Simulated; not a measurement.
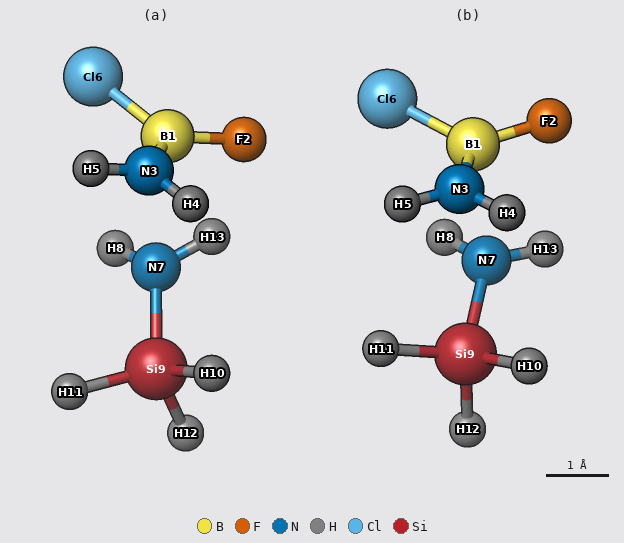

The structure of BSiN2H7ClF before (left) and after (right) a relaxation, at one scale.

Style: ball-and-stick. Shown from a free direction.

The run was meant to prepare an end point of a later path (reaction) calculation, from a guessed geometry; whether the relaxed structure still is that end point isn't judged here.

Theory: RKS PBE0-D4/def2-SVP. (no spin polarisation; force threshold 0.03 eV/Å; at most 50 steps)

Question: Describe what moved and what it gained.

Answer: Over 15 geometry steps the energy falls by 0.065 eV. The largest force component goes from 0.76 to 0.025 eV/Å. H11 moves most after the best rigid fit: 0.79 Å. By element the largest moves are H 0.79 Å, Cl 0.46 Å, F 0.33 Å, N 0.33 Å, Si 0.29 Å, B 0.18 Å. Some distances before and after: N7–H13 1.034 → 1.016 Å, B1–Cl6 1.774 → 1.788 Å, N7–Si9 1.733 → 1.740 Å, B1–N3 1.391 → 1.397 Å. Cost: 42 s on 4 threads of Arm Neoverse V1 (shared host), peak memory 0.3 GiB.
